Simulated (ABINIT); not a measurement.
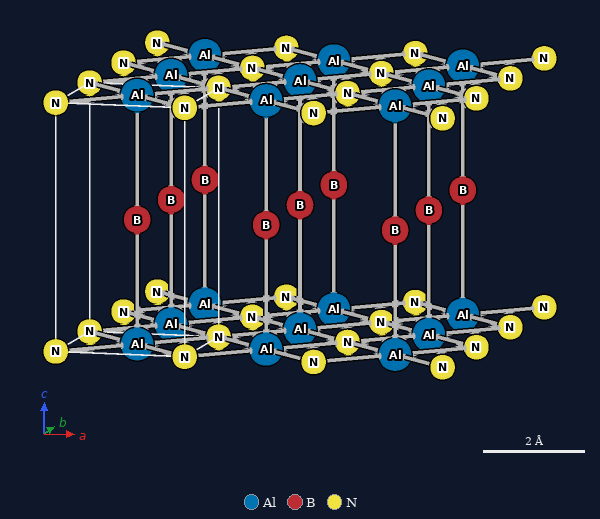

*The structure as given in the input (ball-and-stick view of the cell of the calculation, repeated 3 × 3 × 1, seen slightly off an axis). An atom can appear more than once, as a periodic image.*

Phonon calculation, with input and output: AlBN (part 1 of 2)

System: AlBN (P4/mmm, 3 atoms in the cell).
Method: Kohn-Sham DFT of a periodic cell, PBE with D3(BJ), PseudoDojo NC SR PBE v0.4.1 standard, no spin polarisation (ABINIT 10.8.3).

The structure was built on a prototype by a generator; it need not be a known phase.

### Input
```
ndtset 2

pp_dirpath "./"
pseudos "Al.upf, B.upf, N.upf"

acell 3*1.0
rprim
     5.0105405436     0.0000000000     0.0000000000
     0.0000000000     5.0105405436     0.0000000000
     0.0000000000     0.0000000000     9.4670000083
ntypat 3
znucl 13 5 7
natom 3
typat 1 2 3
chkprim 0
chksymtnons 0
tolsym 1.0e-6
xred
            1/2            1/2            0.0
            1/2            1/2            1/2
            0.0            0.0            0.0

ecut 1142.878222 eV
ecutsm 0.5

ngkpt 8 8 4
nshiftk 1
shiftk 0.5 0.5 0.5

ixc 11
vdw_xc 7

nband 14
occopt 3
tsmear 0.00183747

nstep 80

prteig 0
prtebands 0
prtwf 0
prtden 0
prtpot 0

kptopt1 1
tolvrs1 1.0e-15
prtwf1 1
tolwfr1 1.0e-14
nbdbuf1 4
nline1 6

rfphon2 1
rfatpol2 1 3
rfdir2 1 1 1
getwfk2 1
kptopt2 2
nqpt2 1
qpt2 0.0 0.0 0.0
tolvrs2 1.0e-10
```

### File mrgddb.in
```
merged_DDB
AlBN
2
runo_DS1_DDB
runo_DS2_DDB
```

### File anaddb.abi
```
ddb_filepath "merged_DDB"
output_file "anaddb.abo"
outdata_prefix "ana"
asr 1
chneut 0
dipdip 0
dieflag 0
enunit 0
eivec 1
nph1l 1
qph1l 0.0 0.0 0.0 1.0
```

Run on 1 thread of Arm Neoverse V2, 112 GiB of memory available, shared host.

Command:
```bash
abinit run.abi > log 2>&1
mrgddb < mrgddb.in > mrgddb.log 2>&1
anaddb anaddb.abi > anaddb.log 2>&1
```

### What the program printed
```
.Version 10.8.3 of ABINIT
 DATASET    1 : space group P4/m m m (#123); Bravais tP (primitive tetrag.)
================================================================================
 Values of the parameters that define the memory need for DATASET  1.
     intxc =       0    ionmov =       0      iscf =       7    lmnmax =       6
     lnmax =       6     mgfft =      60  mpssoang =       3    mqgrid =    3001
     natom =       3  nloc_mem =       1    nspden =       1   nspinor =       1
    nsppol =       1      nsym =      16    n1xccc =    2501    ntypat =       3
    occopt =       3   xclevel =       2
       mpw =        3105          nfft =       54000          nkpt =          20
================================================================================
================================================================================

 DATASET    2 : space group P4/m m m (#123); Bravais tP (primitive tetrag.)
================================================================================
 Values of the parameters that define the memory need for DATASET  2 (RF).
     intxc =       0      iscf =       7    lmnmax =       6     lnmax =       6
     mgfft =      60  mpssoang =       3    mqgrid =    3001     natom =       3
  nloc_mem =       1    nspden =       1   nspinor =       1    nsppol =       1
      nsym =      16    n1xccc =    2501    ntypat =       3    occopt =       3
   xclevel =       2
      nfft =       54000          nkpt =         128
================================================================================
================================================================================

--------------------------------------------------------------------------------
------------- Echo of variables that govern the present computation ------------
--------------------------------------------------------------------------------
 -outvars: echo values of preprocessed input variables --------
            acell      1.0000000000E+00  1.0000000000E+00  1.0000000000E+00 Bohr
              amu      2.69815390E+01  1.08110000E+01  1.40067400E+01
          chkprim           0
      chksymtnons           0
             ecut      4.20000000E+01 Hartree
           ecutsm      5.00000000E-01 Hartree
           getwfk1          0
           getwfk2          1
              ixc          11
           jdtset        1    2
                       outvar_i_n : Printing only first  50 k-points.
           kptopt1          1
           kptopt2          2
         kptrlatt        8    0    0      0    8    0      0    0    4
          kptrlen      3.78680000E+01
            natom           3
            nband1         14
            nband2         14
           nbdbuf1          4
           nbdbuf2          2
           ndtset           2
            ngfft          30      30      60
             nkpt1         20
             nkpt2        128
            nline1          6
            nline2          4
             nqpt1          0
             nqpt2          1
            nstep          80
             nsym          16
           ntypat           3
                       prtocc : prtvol=0, do not print more k-points.
           occopt           3
        optdriver1          0
        optdriver2          1
           prtden           0
        prtebands           0
           prteig           0
            prtwf1          1
            prtwf2          0
           rfphon1          0
           rfphon2          1
            rprim      5.0105405436E+00  0.0000000000E+00  0.0000000000E+00
                       0.0000000000E+00  5.0105405436E+00  0.0000000000E+00
                       0.0000000000E+00  0.0000000000E+00  9.4670000083E+00
           shiftk      5.00000000E-01  5.00000000E-01  5.00000000E-01
          spgroup         123
           tolsym      1.00000000E-06
           tolvrs1     1.00000000E-15
           tolvrs2     1.00000000E-10
           tolwfr1     1.00000000E-14
           tolwfr2     0.00000000E+00
           tsmear      1.83747000E-03 Hartree
            typat      1  2  3
           vdw_xc           7
                       outvars : Printing only first  50 k-points.
           xangst      1.3257319341E+00  1.3257319341E+00  0.0000000000E+00
                       1.3257319341E+00  1.3257319341E+00  2.5048603283E+00
                       0.0000000000E+00  0.0000000000E+00  0.0000000000E+00
            xcart      2.5052702718E+00  2.5052702718E+00  0.0000000000E+00
                       2.5052702718E+00  2.5052702718E+00  4.7335000041E+00
                       0.0000000000E+00  0.0000000000E+00  0.0000000000E+00
             xred      5.0000000000E-01  5.0000000000E-01  0.0000000000E+00
                       5.0000000000E-01  5.0000000000E-01  5.0000000000E-01
                       0.0000000000E+00  0.0000000000E+00  0.0000000000E+00
            znucl       13.00000    5.00000    7.00000

================================================================================

 chkinp: Checking input parameters for consistency, jdtset=   1.

 chkinp: Checking input parameters for consistency, jdtset=   2.

================================================================================
== DATASET  1 ==================================================================

--- !DatasetInfo
iteration_state: {dtset: 1, }
dimensions: {natom: 3, nkpt: 20, mband: 14, nsppol: 1, nspinor: 1, nspden: 1, mpw: 3105, }
cutoff_energies: {ecut:  42.0, pawecutdg:  -1.0, }
electrons: {nelect:   1.10000000E+01, charge:   0.00000000E+00, occopt:   3.00000000E+00, tsmear:   1.83747000E-03, }
meta: {optdriver: 0, ionmov: 0, optcell: 0, iscf: 7, paral_kgb: 0, }
...

 Exchange-correlation functional for the present dataset will be:
  GGA: Perdew-Burke-Ernzerhof functional - ixc=11
  J.P.Perdew, K.Burke, M.Ernzerhof, PRL 77, 3865 (1996)

 Real(R)+Recip(G) space primitive vectors, cartesian coordinates (Bohr,Bohr^-1):
 R(1)=  5.0105405  0.0000000  0.0000000  G(1)=  0.1995793  0.0000000  0.0000000
 R(2)=  0.0000000  5.0105405  0.0000000  G(2)=  0.0000000  0.1995793  0.0000000
 R(3)=  0.0000000  0.0000000  9.4670000  G(3)=  0.0000000  0.0000000  0.1056301
 Unit cell volume ucvol=  2.3767393E+02 bohr^3
 Angles (23,13,12)=  9.00000000E+01  9.00000000E+01  9.00000000E+01 degrees

 getcut: wavevector=  0.0000  0.0000  0.0000  ngfft=  30  30  60
         ecut(hartree)=     42.000   => boxcut(ratio)=   2.05233

--- Pseudopotential description ------------------------------------------------
- pspini: atom type   1  psp file is ./Al.upf
  13.00000   3.00000  171031                  znucl, zion, pspdat
12 -101130 2 -1 1876                          pspcod,pspxc,lmax,lloc,mmax
     nproj     2     2     2

- pspini: atom type   2  psp file is ./B.upf
   5.00000   3.00000  171031                  znucl, zion, pspdat
12 -101130 1 -1 1534                          pspcod,pspxc,lmax,lloc,mmax
     nproj     2     2     0

- pspini: atom type   3  psp file is ./N.upf
   7.00000   5.00000  171031                  znucl, zion, pspdat
12 -101130 1 -1 1058                          pspcod,pspxc,lmax,lloc,mmax
     nproj     2     2     0

   1.39475933E+02                                ecore*ucvol(ha*bohr**3)
--------------------------------------------------------------------------------

================================================================================

--- !BeginCycle
iteration_state: {dtset: 1, }
solver: {iscf: 7, nstep: 80, nline: 6, wfoptalg: 0, }
tolerances: {tolwfr: 1.00E-14, tolvrs: 1.00E-15, }
...

     iter   Etot(hartree)      deltaE(h)  residm     vres2
 ETOT  1  -15.245883729323    -1.525E+01 1.335E-02 2.980E+03
 ETOT  2  -14.375414219783     8.705E-01 4.685E-05 1.009E+04
 ETOT  3  -15.509122879131    -1.134E+00 1.321E-02 7.163E+02
 ETOT  4  -15.525404213552    -1.628E-02 5.974E-05 4.885E+02
 ETOT  5  -15.557222143037    -3.182E-02 6.661E-04 2.515E+01
 ETOT  6  -15.560303637580    -3.081E-03 3.327E-05 2.719E-01
 ETOT  7  -15.560319179936    -1.554E-05 1.372E-06 3.781E-02
 ETOT  8  -15.560321490141    -2.310E-06 1.133E-07 7.671E-05
 ETOT  9  -15.560321493897    -3.757E-09 3.905E-10 7.093E-06
 ETOT 10  -15.560321495994    -2.096E-09 4.825E-11 1.988E-07
 ETOT 11  -15.560321496027    -3.347E-11 5.396E-13 4.456E-09
 ETOT 12  -15.560321496027    -3.784E-13 1.104E-14 1.673E-10
 ETOT 13  -15.560321496028    -5.258E-13 8.212E-15 9.461E-14
 ETOT 14  -15.560321496028    -2.007E-13 8.191E-15 3.806E-15
 ETOT 15  -15.560321496028     6.661E-13 8.184E-15 4.365E-17

 At SCF step   15  max residual=  8.18E-15 < tolwfr=  1.00E-14 AND vres2   =  4.36E-17 < tolvrs=  1.00E-15 =>converged.

 Cartesian components of stress tensor (hartree/bohr^3)
  sigma(1 1)=  2.63140462E-05  sigma(3 2)=  0.00000000E+00
  sigma(2 2)=  2.63140462E-05  sigma(3 1)=  0.00000000E+00
  sigma(3 3)= -8.78779187E-05  sigma(2 1)=  0.00000000E+00

--- !ResultsGS
iteration_state: {dtset: 1, }
comment   : Summary of ground state results
lattice_vectors:
- [  5.0105405,   0.0000000,   0.0000000, ]
- [  0.0000000,   5.0105405,   0.0000000, ]
- [  0.0000000,   0.0000000,   9.4670000, ]
lattice_lengths: [   5.01054,    5.01054,    9.46700, ]
lattice_angles: [ 90.000,  90.000,  90.000, ] # degrees, (23, 13, 12)
lattice_volume:   2.3767393E+02
convergence: {deltae:  6.661E-13, res2:  4.365E-17, residm:  8.184E-15, diffor: null, }
etotal    :  -1.55603215E+01
entropy   :   0.00000000E+00
fermie    :   1.71124322E-01
cartesian_stress_tensor: # hartree/bohr^3
- [  2.63140462E-05,   0.00000000E+00,   0.00000000E+00, ]
- [  0.00000000E+00,   2.63140462E-05,   0.00000000E+00, ]
- [  0.00000000E+00,   0.00000000E+00,  -8.78779187E-05, ]
pressure_GPa:   3.4570E-01
xred      :
- [  5.0000E-01,   5.0000E-01,   0.0000E+00, Al]
- [  5.0000E-01,   5.0000E-01,   5.0000E-01,  B]
- [  0.0000E+00,   0.0000E+00,   0.0000E+00,  N]
cartesian_forces: # hartree/bohr
- [ -0.00000000E+00,  -0.00000000E+00,  -0.00000000E+00, ]
- [ -0.00000000E+00,  -0.00000000E+00,  -0.00000000E+00, ]
- [ -0.00000000E+00,  -0.00000000E+00,  -0.00000000E+00, ]
force_length_stats: {min:   0.00000000E+00, max:   0.00000000E+00, mean:   0.00000000E+00, }
...

 Integrated electronic density in atomic spheres:
 ------------------------------------------------
 Atom  Sphere_radius  Integrated_density
    1        2.00000          1.11784416
    2        2.00000          1.77237536
    3        2.00000          5.32352374
================================================================================

 ----iterations are completed or convergence reached----

 Mean square residual over all n,k,spin=   20.875E-16; max=  81.838E-16
 reduced coordinates (array xred) for    3 atoms
       0.500000000000      0.500000000000      0.000000000000
       0.500000000000      0.500000000000      0.500000000000
       0.000000000000      0.000000000000      0.000000000000
 rms dE/dt=  0.0000E+00; max dE/dt=  0.0000E+00; dE/dt below (all hartree)
    1       0.000000000000      0.000000000000      0.000000000000
    2       0.000000000000      0.000000000000      0.000000000000
    3       0.000000000000      0.000000000000      0.000000000000

 cartesian coordinates (angstrom) at end:
    1      1.32573193408993     1.32573193408993     0.00000000000000
    2      1.32573193408993     1.32573193408993     2.50486032830611
    3      0.00000000000000     0.00000000000000     0.00000000000000

 cartesian forces (hartree/bohr) at end:
    1     -0.00000000000000    -0.00000000000000    -0.00000000000000
    2     -0.00000000000000    -0.00000000000000    -0.00000000000000
    3     -0.00000000000000    -0.00000000000000    -0.00000000000000
 frms,max,avg= 0.0000000E+00 0.0000000E+00   0.000E+00  0.000E+00  0.000E+00 h/b

 cartesian forces (eV/Angstrom) at end:
    1     -0.00000000000000    -0.00000000000000    -0.00000000000000
    2     -0.00000000000000    -0.00000000000000    -0.00000000000000
    3     -0.00000000000000    -0.00000000000000    -0.00000000000000
 frms,max,avg= 0.0000000E+00 0.0000000E+00   0.000E+00  0.000E+00  0.000E+00 e/A
 length scales=  1.000000000000  1.000000000000  1.000000000000 bohr
              =  0.529177210544  0.529177210544  0.529177210544 angstroms
 Fermi (or HOMO) energy (hartree) =   0.17112   Average Vxc (hartree)=  -0.37635
 Eigenvalues (hartree) for nkpt=  20  k points:
 kpt#   1, nband= 14, wtk=  0.03125, kpt=  0.0625  0.0625  0.1250 (reduced coord)
  -0.42612   -0.11825   -0.01943    0.11208    0.11247    0.22744    0.36430    0.36677
   0.41171    0.50489    0.62994    0.70747    0.73373    0.76696
      occupation numbers for kpt#   1
   2.00000    2.00000    2.00000    2.00000    2.00000    0.00000    0.00000    0.00000
   0.00000    0.00000    0.00000    0.00000    0.00000    0.00000
 prteigrs : prtvol=0 or 1, do not print more k-points.

--- !EnergyTerms
iteration_state     : {dtset: 1, }
comment             : Components of total free energy in Hartree
kinetic             :  9.62378903722907E+00
hartree             :  4.29669878543755E+00
xc                  : -5.26704524513107E+00
Ewald energy        : -1.19165809709550E+01
psp_core            :  5.86837337053367E-01
local_psp           : -1.24483204485714E+01
non_local_psp       : -4.05749811807783E-01
VdWaals_dft_d       : -2.94105964414326E-02
internal            : -1.55597819131867E+01
'-kT*entropy'       : -5.39582840811074E-04
total_energy        : -1.55603214960275E+01
total_energy_eV     : -4.23417918340046E+02
band_energy         : -4.35760069585677E-01
...

 Cartesian components of stress tensor (hartree/bohr^3)
  sigma(1 1)=  2.63140462E-05  sigma(3 2)=  0.00000000E+00
  sigma(2 2)=  2.63140462E-05  sigma(3 1)=  0.00000000E+00
  sigma(3 3)= -8.78779187E-05  sigma(2 1)=  0.00000000E+00

-Cartesian components of stress tensor (GPa)         [Pressure=  3.4570E-01 GPa]
- sigma(1 1)=  7.74185969E-01  sigma(3 2)=  0.00000000E+00
- sigma(2 2)=  7.74185969E-01  sigma(3 1)=  0.00000000E+00
- sigma(3 3)= -2.58545763E+00  sigma(2 1)=  0.00000000E+00

================================================================================
== DATASET  2 ==================================================================

--- !DatasetInfo
iteration_state: {dtset: 2, }
dimensions: {natom: 3, nkpt: 128, mband: 14, nsppol: 1, nspinor: 1, nspden: 1, mpw: 3105, }
cutoff_energies: {ecut:  42.0, pawecutdg:  -1.0, }
electrons: {nelect:   1.10000000E+01, charge:   0.00000000E+00, occopt:   3.00000000E+00, tsmear:   1.83747000E-03, }
meta: {optdriver: 1, rfphon: 1, }
...
```

Cost: the PBE+D3(BJ) phonon run behind this took 3.2 min of wall time on one thread of Arm Neoverse V2. The machine was shared with other jobs.
